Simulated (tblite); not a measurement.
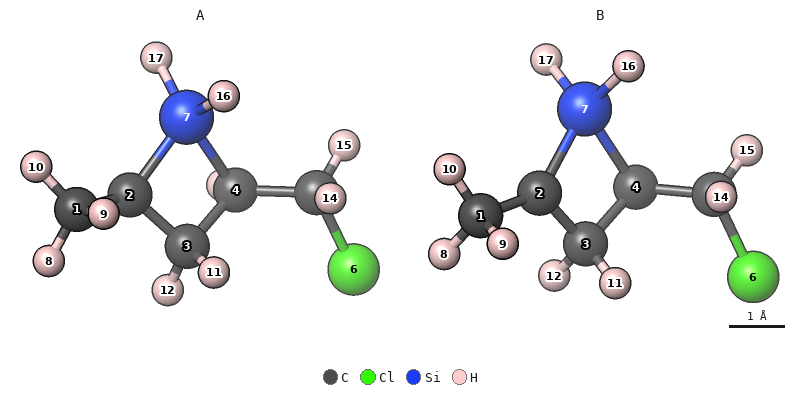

Two geometries of C5H10ClSi (multiplicity 2), drawn at one scale. One is the start of a relaxation, the other its converged end. The picture is a ball-and-stick view, seen at a tilt.

All numbers below come from GFN2-xTB geometry optimisation, gas phase (tblite 0.8.0). 

**Which of the two is the end point?**

Structure B is the relaxed one. An H atom moves most after the best rigid fit: 0.72 Å. Largest moves by element: H 0.72 Å, Cl 0.37 Å, C 0.36 Å, Si 0.19 Å. Some distances before and after: C–Si 1.779 → 1.852 Å, C–Si 1.895 → 1.934 Å, H–Si 1.499 → 1.467 Å, C–C 1.469 → 1.495 Å. Among the angles between lasting bonds that change: C–C–Si 126.7° → 139.3°, H–Si–H 116.7° → 108.9°, C–Si–H 113.7° → 119.8°. The energy falls by 12.1 kcal/mol in 116 geometry steps. The run took 0.71 s on 1 thread of Arm Neoverse V2, on a shared host.
